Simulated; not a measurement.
# YSnSbC2: a trial structure relaxed

Where does this trial cell of YSnSbC2 go when cell and atoms are let free?

Computed with an electronic-structure code (DFT PBE, scalar-relativistic, plane waves, PAW, unless a step's input says otherwise).

**1. The structure to begin with**

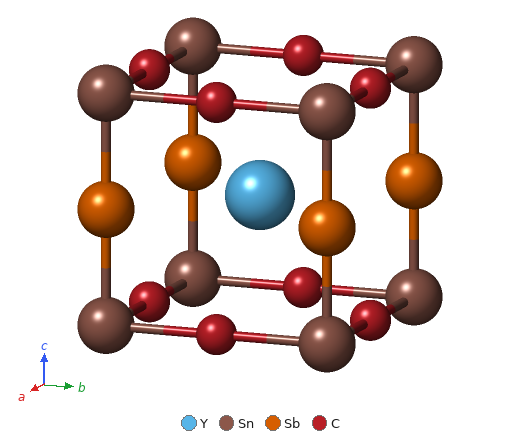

The starting structure, seen slightly off an axis (yttrium blue, tin brown, antimony orange, carbon red). Atoms on the faces are drawn again on the opposite ones.

Coordinates:

```xyz
5
Lattice="4.8308 0.0000 0.0000 0.0000 4.8308 0.0000 0.0000 0.0000 4.8308" Properties=species:S:1:pos:R:3 pbc="T T T"
Y     2.4154    2.4154    2.4154
Sn    0.0000    0.0000    0.0000
Sb    0.0000    0.0000    2.4154
C     2.4154    0.0000    0.0000
C     0.0000    2.4154    0.0000
```

The cell is invented: ordered mixture on the anion sites of perovskite (P4/mmm, No. 123). Its size is a rough estimate.

**2. The guess as it stands, on a coarse mesh**

input.yaml reads:

```yaml
crystal:
  lattice:
    - [4.83082637, 0.0, 0.0]
    - [0.0, 4.83082637, 0.0]
    - [0.0, 0.0, 4.83082637]
  atoms:
    - { symbol: "Y", position: [0.5, 0.5, 0.5] }
    - { symbol: Sn, position: [0.0, 0.0, 0.0] }
    - { symbol: Sb, position: [0.0, 0.0, 0.5] }
    - { symbol: C, position: [0.5, 0.0, 0.0] }
    - { symbol: C, position: [0.0, 0.5, 0.0] }
basis:
  ecutwfc: 420
kpoints:
  mp_grid: { grid: [4, 4, 4] }
hamiltonian:
  xc: pbe
scf:
  occupations: { method: gaussian, width: 0.1 }
  lower_state_search: "off"
output:
  forces: true
  stress: true
  eigenvalues: true
```

Run with:

```
$ dft run input.yaml --threads 1 --pin off --max-ram 2048MiB --backend cpu --events-out ev --progress --plain --runs-dir out
```

What it wrote, cut to the lines that bear on the results:

```text
[...]
SCF converged after 7 iterations
Free energy (F): -16848.918341 eV
[...]
E sigma→0 (E₀):  -16848.908182 eV
Entropy (-TS):   -0.020317 eV (-4.063 meV/atom)
Fermi energy:    8.767968 eV
[...]
--- Forces (eV/Å), atoms counted from 1 ---
  atom   1  Y      0.00000000    -0.00000000     0.00000000
  atom   2  Sn     0.00000000    -0.00000000     0.00000000
  atom   3  Sb    -0.00000000     0.00000000     0.00000000
  atom   4  C      0.00000000     0.00000000     0.00000000
  atom   5  C      0.00000000     0.00000000     0.00000000
[...]
--- Stress (GPa, compression-positive) ---
      -12.646726       0.000000       0.000000
        0.000000     -12.646726       0.000000
        0.000000       0.000000      29.490872
  P = ⅓ Tr σ = 1.3991 GPa (13.991 kbar)
--- Band table (eV; the first three rows and the last of 18) ---
[...]
```

It took 4 s on 1 thread of Arm Neoverse V2, shared host; peak memory 0.4 GiB.

From the probe: pressure 1.4 GPa, largest force 0.00 eV/Å, gap on this mesh none (metal). The relaxation goes to the converged mesh at once.

[end of part 1 of 4]
